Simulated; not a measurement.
# Dielectric response of NaH (110) films, part 5 of 5

Wanted: ε of rocksalt NaH (110) by finite fields on slabs, and the band edges against the vacuum where run.

Plane-wave DFT, PBEsol, built-in PAW (the session's first sound run).

So far, gap on the k-mesh (eV): step 2 (relaxation, 10 atoms, units 5) 2.56; step 18 (atoms held, 24 atoms, units 12, field 0.05 V/Å) 2.60; step 19 (atoms held, 24 atoms, units 12, field -0.05 V/Å) 2.60; step 21 (field on, atoms free, 24 atoms, units 12, field 0.05 V/Å) 2.78; step 22 (field on, atoms free, 24 atoms, units 12, field -0.05 V/Å) 2.78.

### Step 26. A changed input

This step: plane-wave DFT, PBEsol, built-in PAW.

System of this step: NaH (110), 5 units. The cell holds 10 atoms: 5 Na and 5 H. Its edges and angles: a = 3.451 Å, b = 4.880 Å, c = 24.901 Å, α = 90.0°, β = 90.0°, γ = 90.0°. It derives from NaH (rocksalt NaH). Vacuum lies along c.

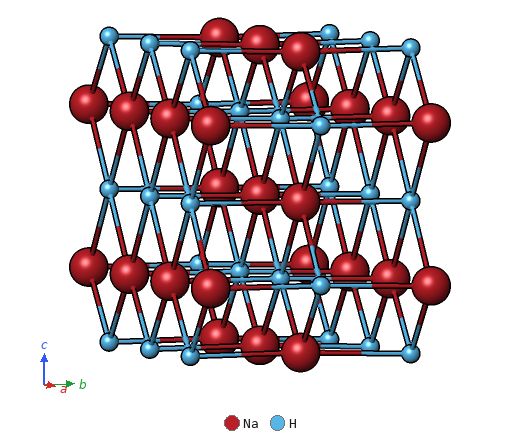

The cell of this step (sodium red, hydrogen blue). 3×1×1 cells are drawn. Some periodic images of atoms are drawn too.

An input spoilt on purpose, to show how the run answers: it repeats the earlier run at 0.05 V/Å, 5 units with efield.amplitude from 0.05 to 1.5, and scf.max_iter set to 50.

input.yaml reads:

```yaml
crystal:
  lattice:
    - [3.45068109, 0.0, 0.0]
    - [0.0, 4.88, 0.0]
    - [0.0, 0.0, 24.9013621844]
  atoms:
    - { symbol: Na, position: [0.5, 0.5, 0.3705054811] }
    - { symbol: H, position: [0.5, 0.0, 0.3683880222] }
    - { symbol: Na, position: [0.0, 0.0, 0.4298784698] }
    - { symbol: H, position: [0.0, 0.5, 0.4311712637] }
    - { symbol: Na, position: [0.5, 0.5, 0.5000000001] }
    - { symbol: H, position: [0.5, 0.0, 0.5000000006] }
    - { symbol: Na, position: [0.0, 0.0, 0.5701215301] }
    - { symbol: H, position: [0.0, 0.5, 0.5688287361] }
    - { symbol: Na, position: [0.5, 0.5, 0.6294945188] }
    - { symbol: H, position: [0.5, 0.0, 0.6316119774] }
kpoints:
  mp_grid: { grid: [8, 6, 1] }
hamiltonian:
  xc: pbesol
scf:
  occupations: { method: fixed }
  convergence: { dr2_threshold: 1.0e-10 }
  max_iter: 50
efield:
  axis: 3
  dipole_correction: true
  ramp_position: 0.97
  ramp_width: 0.06
  amplitude: 1.5
output:
  write_potential: true
  write_density: true
  volumetric_format: npy
```

Command:

```bash
$ dft run input.yaml --threads 4 --pin off --max-ram 6144MiB --backend cpu --events-out ev --progress --plain --runs-dir out
```

Numbers of over 12 decimals in the logs are rounded to 6 here.

Output:

```text
[...]
Crystal: 10 atoms, lattice volume = 419.322 Å³
Basis set: ecut = 420 eV, 8169 PW (Γ)
Bands: 35, of which v1, the nominal top of the filled ones, is band 25 counted from 1 (24 counted from 0)
Symmetry: 4 space group operations
k-points: 20 of 48
[...]
SCF iter   1: F=—  HF=-7462.921261 eV  |F-HF|=—  |Δ(HF+E_count)|=         —  Δρ=3.35e-2  dr2=8.67e0  ethr=3.10e-3  p=1.711 e·Å  D=7.38e-1 V/Å  ΔV_dip=-18.38 eV  dr2_dipole=6.83e-1  V_vac-E_F(+/−)=18.05/7.37 eV  ⟨swp⟩=5.9  Hψ=2624  notcnv=0  defer=141
[...]
SCF iter  23: F=-7459.298117 eV  HF=-7459.298117 eV  |F-HF|=4.18e-11  |Δ(HF+E_count)|=  6.37e-11  Δρ=1.54e-8  dr2=1.69e-12  ethr=1.00e-12  p=1.237 e·Å  D=5.34e-1 V/Å  ΔV_dip=-13.29 eV  dr2_dipole=6.41e-13  V_vac-E_F(+/−)=14.65/-0.75 eV  ⟨swp⟩=20.0  Hψ=4509  notcnv=0
[...]
WARN: efield: at this solve's end the planar-averaged density reaches 1.35e-3 e/Å³ inside the ramp window [0.9298, 0.1794] (bound 1e-5 e/Å³); the window's nearer edge stands 4.71 Å from this solve's nearest atom along the axis. Its free energy, forces, stress, dipole, levels and responses can be off, and this figure does not tell by how much. The cell may have no vacuum along `efield.axis`. A short vacuum, a low `basis.ecutwfc` or `basis.ecutrho_ratio` and negative occupations (`scf.occupations.method`) can put density there. See the manual's quickstart, § The vacuum guard
SCF 1 converged in 23 iterations: F = -7459.298117 eV  dr2 = 1.69e-12
[...]
SCF converged after 23 iterations
[...]
Free energy (F): -7459.298117 eV
[...]
Internal energy: -7459.298117 eV  (E = F + TS)
E sigma→0 (E₀):  -7459.298117 eV
Fermi energy:    -2.367842 eV
Dipole field:    D = 0.533618 V/Å  (p = 1.236563 e·Å, saw-weighted, corrected)
Work function:   not extracted (applied field tilts the vacuum); planar V_es + V_field profile in the machine report
[...]
Vacuum region:   at the solve's end the planar-averaged density reaches 1.35e-3 e/Å³ inside the ramp window [0.9298, 0.1794] (bound 1e-5 e/Å³)
[...]
--- Band table (eV; the first three rows and the last of 20) ---
  k-point 0: bands = [... 21 lower, -5.8784, -4.5622, -3.8857, -3.0372, -2.9150, -0.7613, 0.9739, 1.3743, ... 6 higher]
  k-point 1: bands = [... 21 lower, -5.7415, -4.5466, -4.1181, -3.0813, -2.8815, -0.8248, 0.8614, 1.2716, ... 6 higher]
  k-point 2: bands = [... 21 lower, -5.3586, -4.9479, -4.4153, -3.3368, -2.4303, -0.9852, -0.1704, 0.6604, ... 6 higher]
  k-point 19: bands = [... 21 lower, -4.2605, -3.8004, -3.6666, -2.3678, 0.0572, 0.3666, 1.1246, 1.1524, ... 6 higher]
```

Elapsed: 8.3 s, on 4 threads of Intel Xeon Platinum 8488C (Sapphire Rapids), shared host; peak memory 0.85 GiB.

```tsv
quantity	this run	earlier run	difference
dipole along the normal (e·Å)	1.237	0.03093	1.2
```

The applied field differs between the two, so the dipoles differ in any case.

In so strong a field the program warns of density in the ramp of the sawtooth; these numbers are not the system's.

### Step 27. The same run with other settings

This step: plane-wave DFT, PBEsol, built-in PAW, but for the change named below.

Another changed input: it repeats the earlier run at 0.05 V/Å, 5 units with hamiltonian.pseudopotentials to kind: nc, accuracy: standard and scf.initial_density.chi_scale to 0.3.

Changes to input.yaml since step 26:

```diff
@@ -20,2 +20,3 @@
   xc: pbesol
+  pseudopotentials: { kind: nc, accuracy: standard }
 scf:
@@ -23,3 +24,3 @@
   convergence: { dr2_threshold: 1.0e-10 }
-  max_iter: 50
+  initial_density: { chi_scale: 0.3 }
 efield:
@@ -29,3 +30,3 @@
   ramp_width: 0.06
-  amplitude: 1.5
+  amplitude: 0.05
 output:
```

Output:

```text
[...]
Crystal: 10 atoms, lattice volume = 419.322 Å³
Basis set: ecut = 1197.300995 eV, 39465 PW (Γ)
Bands: 35, of which v1, the nominal top of the filled ones, is band 25 counted from 1 (24 counted from 0)
Symmetry: 4 space group operations
k-points: 20 of 48
[...]
SCF iter   1: F=—  HF=-6288.704167 eV  |F-HF|=—  |Δ(HF+E_count)|=         —  Δρ=2.25e-2  dr2=2.89e0  ethr=3.10e-3  p=-0.000 e·Å  D=-2.39e-10 V/Å  ΔV_dip=0.00 eV  dr2_dipole=1.06e-3  V_vac-E_F(+/−)=8.07/6.93 eV  ⟨swp⟩=5.3  Hψ=2507  notcnv=0  defer=144
[...]
SCF iter  11: F=-6287.727586 eV  HF=-6287.727586 eV  |F-HF|=8.55e-11  |Δ(HF+E_count)|=  7.05e-10  Δρ=8.48e-8  dr2=2.02e-11  ethr=1.00e-12  p=0.031 e·Å  D=1.34e-2 V/Å  ΔV_dip=-0.33 eV  dr2_dipole=3.61e-15  V_vac-E_F(+/−)=4.37/3.56 eV  ⟨swp⟩=15.3  Hψ=3702  notcnv=0
SCF 1 converged in 11 iterations: F = -6287.727586 eV  dr2 = 2.02e-11
[...]
SCF converged after 11 iterations
[...]
Free energy (F): -6287.727586 eV
[...]
Internal energy: -6287.727586 eV  (E = F + TS)
E sigma→0 (E₀):  -6287.727586 eV
Fermi energy:    -2.222447 eV
Dipole field:    D = 0.013357 V/Å  (p = 0.030952 e·Å, saw-weighted, corrected)
Work function:   not extracted (applied field tilts the vacuum); planar V_es + V_field profile in the machine report
[...]
--- Band table (eV; the first three rows and the last of 20) ---
  k-point 0: bands = [... 21 lower, -5.1402, -3.6075, -2.8049, -2.7415, 0.7613, 1.0285, 1.8212, 1.9599, ... 6 higher]
  k-point 1: bands = [... 21 lower, -5.0037, -3.5279, -3.1074, -2.8936, 0.6703, 0.9484, 1.8578, 2.2441, ... 6 higher]
  k-point 2: bands = [... 21 lower, -4.6267, -3.9049, -3.3253, -3.2496, 0.5595, 0.7113, 1.9518, 2.4331, ... 6 higher]
  k-point 19: bands = [... 21 lower, -3.2256, -3.1958, -2.5198, -2.2224, 1.0559, 1.3420, 1.9658, 2.4875, ... 6 higher]
```

Elapsed: 24 s, on 4 threads; peak memory 2.6 GiB; 93 s of CPU time.

Numbers from this step:

```
gap on the k-mesh       : 2.548 eV
dipole along the normal : 0.03095 e·Å
```

```tsv
quantity	this run	earlier run	difference
dipole along the normal (e·Å)	0.03095	0.03093	1.9e-5
gap on the k-mesh (eV)	2.548	2.544	0.0033
```

Nothing in the table moves by 0.01 in its unit (for the dipole 0.5 % and 5e-5 e·Å).

### Step 28. What came out

```
electronic ε from the thickness series : 3.22
static ε from the thickness series     : 9.19
local electronic ε, middle of 12 units : 3.23
```

In words: The films give an electronic ε of 3.22 and a static ε of 9.19. The slope of the series and the field inside the thickest film give 3.22 and 3.23, in agreement. Ions raise ε from 3.22 to 9.19. The static value rests on two thicknesses alone. The in-plane lattice constants are held at typed bulk values. Semilocal functionals tend to overestimate the electronic ε a little.

[Logs are printed without paths, hosts, clocks, repeated set-up lines and the standing remarks that a program may print on its own settings, such as how far it seeks lower states.]

[Hosts, paths, dates, database ids (printed as entryN), source tags and the programs' standing remarks are cut or masked in the printed files.]

[Maps of the electrostatic potential energy from the program leave out the sawtooth potential of an applied field or a dipole correction, so their vacuum need not be flat; planar profiles and work functions include it.]
